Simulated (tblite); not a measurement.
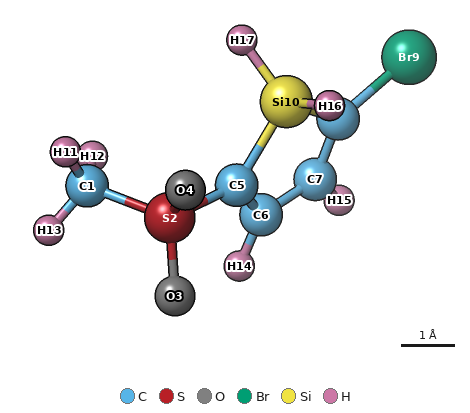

Figure 1. The input geometry (ball-and-stick view, seen at a tilt; atoms are numbered from 1 in the order of the input). Bond lengths as drawn: Br–C 1.90 Å, C–C 1.32 to 1.42 Å, C–H 1.08 to 1.13 Å, C–S 1.75 to 1.77 Å, C–Si 1.85 to 1.86 Å, H–Si 1.45 to 1.47 Å and O–S 1.50 Å.

# Geometry relaxation of C₅H₇BrO₂SSi (part 1 of 3)

C₅H₇BrO₂SSi, computed with GFN2-xTB geometry optimisation, gas phase (tblite 0.8.0).

It belongs to a series of runs on one base structure; here: H replaced by Br.

### Log
```
step      E/eV     max force
  0    -853.41782    4.808
  1    -853.87839    0.987
  2    -853.93915    0.631
  3    -853.98262    0.466
  4    -854.02011    0.401
  5    -854.03214    0.367
  6    -854.03871    0.204
  7    -854.04379    0.196
  8    -854.04914    0.195
  9    -854.05292    0.158
 10    -854.05529    0.096
 11    -854.05666    0.106
 12    -854.05762    0.076
 13    -854.05844    0.081
 14    -854.05908    0.067
 15    -854.05954    0.058
 16    -854.05992    0.047
 17    -854.06032    0.054
 18    -854.06065    0.039
 19    -854.06083    0.028
 20    -854.06090    0.019
 21    -854.06096    0.017
 22    -854.06104    0.023
 23    -854.06113    0.023
 24    -854.06123    0.021
 25    -854.06131    0.021
 26    -854.06140    0.027
 27    -854.06150    0.027
 28    -854.06159    0.028
 29    -854.06168    0.026
 30    -854.06176    0.027
 31    -854.06187    0.036
 32    -854.06202    0.044
 33    -854.06218    0.036
 34    -854.06228    0.021
 35    -854.06234    0.019
 36    -854.06239    0.022
 37    -854.06247    0.027
 38    -854.06255    0.026
 39    -854.06262    0.018
 40    -854.06269    0.024
 41    -854.06280    0.032
 42    -854.06292    0.038
 43    -854.06304    0.028
 44    -854.06311    0.017
 45    -854.06314    0.018
 46    -854.06318    0.021
 47    -854.06323    0.019
 48    -854.06327    0.015
 49    -854.06330    0.013
 50    -854.06333    0.014
 51    -854.06335    0.015
 52    -854.06339    0.014
 53    -854.06343    0.014
 54    -854.06347    0.015
 55    -854.06352    0.017
 56    -854.06357    0.017
 57    -854.06362    0.016
 58    -854.06368    0.016
 59    -854.06373    0.017
 60    -854.06377    0.015
 61    -854.06381    0.015
 62    -854.06386    0.018
 63    -854.06393    0.021
 64    -854.06404    0.029
 65    -854.06417    0.029
 66    -854.06429    0.026
 67    -854.06441    0.028
 68    -854.06454    0.032
 69    -854.06467    0.028
 70    -854.06482    0.035
 71    -854.06495    0.044
 72    -854.06508    0.041
 73    -854.06528    0.040
 74    -854.06564    0.065
 75    -854.06588    0.054
 76    -854.06623    0.064
 77    -854.06671    0.093
 78    -854.06719    0.049
 79    -854.06770    0.046
 80    -854.05850    0.511
 81    -854.06884    0.061
 82    -854.06929    0.042
 83    -854.06952    0.200
 84    -854.07043    0.043
 85    -854.07082    0.052
 86    -854.07134    0.210
 87    -854.07237    0.072
 88    -854.07298    0.052
 89    -854.07472    0.084
 90    -854.07574    0.093
 91    -854.07781    0.079
 92    -854.07953    0.089
 93    -854.07996    0.130
 94    -854.08069    0.123
 95    -854.08139    0.049
 96    -854.08169    0.045
 97    -854.08291    0.060
 98    -854.08356    0.054
 99    -854.08476    0.110
100    -854.08573    0.095
101    -854.08700    0.063
102    -854.08773    0.083
103    -854.08843    0.095
104    -854.08905    0.070
105    -854.08972    0.061
106    -854.09066    0.046
107    -854.09114    0.058
108    -854.09169    0.045
109    -854.09197    0.038
110    -854.09216    0.029
111    -854.09231    0.037
112    -854.09247    0.036
113    -854.09264    0.038
114    -854.09284    0.037
115    -854.09309    0.040
116    -854.09331    0.037
117    -854.09346    0.031
118    -854.09358    0.028
119    -854.09373    0.032
120    -854.09398    0.062
121    -854.09434    0.072
122    -854.09478    0.064
123    -854.09521    0.053
124    -854.09554    0.053
125    -854.09585    0.053
126    -854.09620    0.051
127    -854.09654    0.040
128    -854.09681    0.039
129    -854.09698    0.028
130    -854.09708    0.043
131    -854.09719    0.031
132    -854.09731    0.021
133    -854.09738    0.026
134    -854.09744    0.016
135    -854.09748    0.013
136    -854.09751    0.018
137    -854.09754    0.019
138    -854.09756    0.022
139    -854.09758    0.008
```

### Trajectory as extended XYZ (Å, eV, eV/Å), 29 of the 140 frames kept, from step=0 to step=139
```
17
Properties=species:S:1:pos:R:3:forces:R:3 step=0 energy=-853.41782
C    -2.5594    0.8371   -0.2546   -1.9750   0.9800   0.2790
S    -1.6666   -0.4925    0.5048   -0.3880  -3.8590   2.8420
O    -2.1036   -1.8329    0.0055    0.4320   2.5540   0.3580
O    -1.7476   -0.3811    2.0016    0.1390   0.3630  -2.8580
C     0.0310   -0.3718    0.1113    0.0270   1.1570   0.4860
C     0.6368   -0.9079   -0.9311   -1.5620  -1.3910  -1.5850
C     2.0252   -0.6766   -1.0795    2.0850  -0.9770  -2.1380
C     2.6367    0.0621   -0.1687    0.4810   0.7240   0.7780
Br    4.4625    0.5761   -0.0308   -0.3770  -0.2850  -0.3130
Si    1.3368    0.5604    1.0558   -0.6570   0.3090   2.0640
H    -2.9870    1.4645    0.5828    0.7160  -0.5930  -0.8760
H    -1.9131    1.4252   -0.8957   -0.0780  -0.1230   0.0450
H    -3.4553    0.4416   -0.8017    1.0700   0.2020   0.3170
H     0.0526   -1.5227   -1.6525    0.7050   0.3980   0.4280
H     2.6174   -1.0900   -1.9218   -0.7000   0.0640   0.3810
H     1.5387   -0.0648    2.3691    0.0880   0.1360  -0.1560
H     1.0880    1.9853    1.0957   -0.0080   0.3420  -0.0530
17
Properties=species:S:1:pos:R:3:forces:R:3 step=5 energy=-854.03214
C    -2.5852    0.8323   -0.2324    0.0370  -0.0220  -0.0150
S    -1.6561   -0.5503    0.5357   -0.0300   0.1230   0.1510
O    -2.1275   -1.7937   -0.0128   -0.0060   0.0770  -0.0040
O    -1.7444   -0.3566    1.9664    0.1720  -0.0750  -0.3150
C     0.0474   -0.3238    0.0863   -0.1360  -0.0290  -0.0400
C     0.6352   -0.9204   -0.9602   -0.0970   0.0240  -0.0400
C     2.0679   -0.6892   -1.1147   -0.0760  -0.0270  -0.0640
C     2.6027    0.0723   -0.1465    0.0100  -0.0140   0.0340
Br    4.4321    0.5494   -0.0635   -0.1550  -0.0840  -0.0960
Si    1.2896    0.5861    1.1516   -0.0040  -0.0340  -0.1170
H    -2.9549    1.4597    0.5655    0.0120   0.0020   0.1110
H    -1.9320    1.4001   -0.8773    0.1680  -0.0020  -0.0670
H    -3.4114    0.4359   -0.8050   -0.0190  -0.1500  -0.0110
H     0.0789   -1.5311   -1.6609    0.1600   0.0140   0.0450
H     2.6061   -1.1165   -1.9551   -0.0840   0.0960   0.1830
H     1.5574   -0.0725    2.4142    0.0330   0.0430   0.1500
H     1.0873    2.0305    1.0988    0.0140   0.0580   0.0970
17
Properties=species:S:1:pos:R:3:forces:R:3 step=10 energy=-854.05529
C    -2.5812    0.8361   -0.2365    0.0650  -0.0660   0.0240
S    -1.6554   -0.5409    0.5236   -0.0080  -0.0590   0.0560
O    -2.1383   -1.7803   -0.0224   -0.0160   0.0200  -0.0280
O    -1.7089   -0.3599    1.9522    0.0350   0.0040   0.0280
C     0.0334   -0.3134    0.0751    0.0140   0.0320  -0.0260
C     0.6243   -0.9125   -0.9657   -0.0220  -0.0510  -0.0300
C     2.0498   -0.6841   -1.1107    0.0230  -0.0190  -0.0290
C     2.5863    0.0669   -0.1385   -0.0100   0.0460   0.0710
Br    4.4067    0.5293   -0.0900    0.0720   0.0020  -0.0200
Si    1.2770    0.5840    1.1575   -0.0390   0.0310   0.0150
H    -2.9444    1.4541    0.5742   -0.0080   0.0260  -0.0450
H    -1.9097    1.3886   -0.8806   -0.0150   0.0100  -0.0140
H    -3.3996    0.4091   -0.8018    0.0100   0.0280  -0.0010
H     0.1025   -1.5419   -1.6679   -0.0720  -0.0230  -0.0290
H     2.5956   -1.1086   -1.9392   -0.0030   0.0120  -0.0120
H     1.5627   -0.0529    2.4372   -0.0330   0.0740  -0.0270
H     1.0920    2.0382    1.1234    0.0080  -0.0660   0.0670
17
Properties=species:S:1:pos:R:3:forces:R:3 step=15 energy=-854.05954
C    -2.5723    0.8305   -0.2343   -0.0310   0.0470  -0.0150
S    -1.6524   -0.5451    0.5276   -0.0030   0.0230  -0.0180
O    -2.1442   -1.7766   -0.0267   -0.0080  -0.0340   0.0280
O    -1.6935   -0.3638    1.9566    0.0090  -0.0290   0.0090
C     0.0299   -0.3113    0.0655    0.0220  -0.0160   0.0170
C     0.6208   -0.9178   -0.9712    0.0130   0.0130   0.0030
C     2.0476   -0.6828   -1.1088   -0.0010  -0.0020  -0.0090
C     2.5837    0.0683   -0.1340   -0.0060  -0.0210  -0.0370
Br    4.4108    0.5245   -0.0994   -0.0190  -0.0030   0.0020
Si    1.2679    0.5839    1.1559    0.0180   0.0030   0.0160
H    -2.9424    1.4578    0.5659    0.0100   0.0180  -0.0040
H    -1.9065    1.3856   -0.8832    0.0130  -0.0220   0.0070
H    -3.3928    0.4082   -0.8006    0.0160  -0.0050  -0.0010
H     0.0938   -1.5469   -1.6722   -0.0030   0.0010   0.0040
H     2.5946   -1.1031   -1.9376    0.0270  -0.0050  -0.0330
H     1.5556   -0.0341    2.4417   -0.0340   0.0140   0.0030
H     1.0925    2.0349    1.1451   -0.0210   0.0200   0.0270
17
Properties=species:S:1:pos:R:3:forces:R:3 step=20 energy=-854.06090
C    -2.5715    0.8332   -0.2342    0.0140  -0.0120   0.0030
S    -1.6517   -0.5461    0.5283    0.0070  -0.0060   0.0090
O    -2.1473   -1.7787   -0.0213    0.0020   0.0050  -0.0020
O    -1.6860   -0.3710    1.9582   -0.0040   0.0150   0.0040
C     0.0321   -0.3141    0.0650   -0.0050  -0.0010  -0.0010
C     0.6210   -0.9190   -0.9739   -0.0020   0.0010   0.0010
C     2.0482   -0.6846   -1.1142   -0.0060   0.0070  -0.0040
C     2.5821    0.0664   -0.1381    0.0010   0.0030  -0.0050
Br    4.4089    0.5222   -0.1024   -0.0050   0.0030   0.0040
Si    1.2679    0.5857    1.1553    0.0010  -0.0050  -0.0090
H    -2.9404    1.4661    0.5622    0.0080   0.0000  -0.0070
H    -1.9011    1.3808   -0.8842    0.0140  -0.0070   0.0020
H    -3.3889    0.4073   -0.8018   -0.0010   0.0060   0.0060
H     0.0895   -1.5477   -1.6722    0.0130   0.0000  -0.0020
H     2.5989   -1.1014   -1.9438   -0.0120   0.0010   0.0000
H     1.5441   -0.0244    2.4467   -0.0130  -0.0070   0.0030
H     1.0872    2.0373    1.1604   -0.0110  -0.0040  -0.0040
17
Properties=species:S:1:pos:R:3:forces:R:3 step=25 energy=-854.06131
C    -2.5664    0.8315   -0.2337   -0.0020   0.0110  -0.0030
S    -1.6502   -0.5473    0.5316   -0.0080   0.0060  -0.0030
O    -2.1471   -1.7789   -0.0188    0.0010  -0.0060   0.0180
O    -1.6855   -0.3679    1.9611    0.0010  -0.0070  -0.0030
C     0.0321   -0.3157    0.0655   -0.0020  -0.0060  -0.0020
C     0.6203   -0.9184   -0.9747   -0.0020  -0.0040  -0.0080
C     2.0464   -0.6821   -1.1176    0.0060   0.0000   0.0080
C     2.5812    0.0675   -0.1411   -0.0040   0.0100   0.0130
Br    4.4068    0.5235   -0.1015    0.0120   0.0060  -0.0030
Si    1.2681    0.5848    1.1540   -0.0180   0.0020   0.0090
H    -2.9349    1.4691    0.5587    0.0150   0.0060   0.0140
H    -1.8926    1.3750   -0.8835    0.0070  -0.0060  -0.0100
H    -3.3870    0.4094   -0.7994    0.0090  -0.0050  -0.0080
H     0.0928   -1.5487   -1.6739   -0.0140  -0.0050  -0.0050
H     2.5952   -1.1006   -1.9474   -0.0030   0.0080  -0.0040
H     1.5338   -0.0248    2.4481    0.0020  -0.0080  -0.0050
H     1.0802    2.0354    1.1627   -0.0010  -0.0030  -0.0100
17
Properties=species:S:1:pos:R:3:forces:R:3 step=30 energy=-854.06176
C    -2.5600    0.8325   -0.2340    0.0060  -0.0050  -0.0030
S    -1.6500   -0.5481    0.5348    0.0000  -0.0080   0.0000
O    -2.1477   -1.7816   -0.0098   -0.0190  -0.0100   0.0000
O    -1.6845   -0.3652    1.9637    0.0090   0.0050   0.0060
C     0.0307   -0.3199    0.0647   -0.0010  -0.0040   0.0010
C     0.6190   -0.9193   -0.9773    0.0030   0.0010   0.0100
C     2.0452   -0.6785   -1.1184   -0.0100   0.0010   0.0010
C     2.5789    0.0712   -0.1407   -0.0020  -0.0130  -0.0070
Br    4.4066    0.5273   -0.1014   -0.0250   0.0010  -0.0020
Si    1.2623    0.5832    1.1547    0.0090  -0.0070  -0.0020
H    -2.9223    1.4745    0.5586    0.0110  -0.0040  -0.0180
H    -1.8807    1.3666   -0.8864   -0.0100   0.0020   0.0010
H    -3.3816    0.4111   -0.7992    0.0040   0.0140   0.0060
H     0.0923   -1.5505   -1.6771    0.0010   0.0090   0.0040
H     2.5905   -1.0953   -1.9516    0.0180   0.0170   0.0110
H     1.5233   -0.0291    2.4482    0.0080  -0.0050  -0.0020
H     1.0711    2.0330    1.1611   -0.0030   0.0060  -0.0050
17
Properties=species:S:1:pos:R:3:forces:R:3 step=35 energy=-854.06234
C    -2.5482    0.8313   -0.2356   -0.0010  -0.0010  -0.0050
S    -1.6504   -0.5533    0.5399    0.0000   0.0040   0.0040
O    -2.1568   -1.7877    0.0048   -0.0060   0.0160   0.0030
O    -1.6790   -0.3606    1.9678   -0.0030   0.0000  -0.0010
C     0.0283   -0.3277    0.0658    0.0030  -0.0140   0.0070
C     0.6170   -0.9213   -0.9786   -0.0010  -0.0020  -0.0100
C     2.0414   -0.6739   -1.1201    0.0080   0.0000  -0.0060
C     2.5733    0.0725   -0.1395   -0.0040   0.0050   0.0070
Br    4.3980    0.5342   -0.1024    0.0050   0.0110   0.0020
Si    1.2562    0.5801    1.1556   -0.0090  -0.0020   0.0050
H    -2.9003    1.4822    0.5534   -0.0060   0.0020   0.0000
H    -1.8664    1.3565   -0.8921    0.0110  -0.0030  -0.0060
H    -3.3748    0.4180   -0.7981   -0.0190   0.0000   0.0030
H     0.0911   -1.5501   -1.6805    0.0010  -0.0060  -0.0050
H     2.5921   -1.0808   -1.9541    0.0030  -0.0050  -0.0070
H     1.5133   -0.0369    2.4471    0.0140   0.0040   0.0070
H     1.0583    2.0298    1.1567    0.0030  -0.0090   0.0030
17
Properties=species:S:1:pos:R:3:forces:R:3 step=40 energy=-854.06269
C    -2.5421    0.8312   -0.2386   -0.0060   0.0100   0.0080
S    -1.6511   -0.5546    0.5437   -0.0120   0.0050  -0.0090
O    -2.1668   -1.7869    0.0140   -0.0060  -0.0140  -0.0020
O    -1.6769   -0.3565    1.9710   -0.0030   0.0080  -0.0020
C     0.0283   -0.3387    0.0679   -0.0040   0.0010  -0.0070
C     0.6167   -0.9236   -0.9818    0.0060  -0.0060   0.0110
C     2.0410   -0.6706   -1.1225   -0.0040  -0.0010   0.0070
C     2.5692    0.0743   -0.1384    0.0090   0.0010  -0.0140
Br    4.3927    0.5437   -0.1014   -0.0060   0.0070   0.0050
Si    1.2506    0.5753    1.1582    0.0150  -0.0140  -0.0010
H    -2.8883    1.4875    0.5489    0.0060   0.0100  -0.0040
H    -1.8553    1.3478   -0.8978   -0.0210  -0.0120   0.0000
H    -3.3765    0.4233   -0.7952    0.0230   0.0010   0.0040
H     0.0913   -1.5517   -1.6850    0.0080   0.0020  -0.0080
H     2.5943   -1.0729   -1.9574   -0.0090   0.0010   0.0020
H     1.5145   -0.0400    2.4493    0.0090   0.0070   0.0040
H     1.0514    2.0245    1.1552   -0.0050  -0.0050   0.0080
```

Cost: the GFN2-xTB geometry optimisation behind this (17 atoms in its input) took 1.4 s of wall time on one thread of Arm Neoverse V2, with a peak memory of 0.18 GiB. The host was shared, so the time is rough.
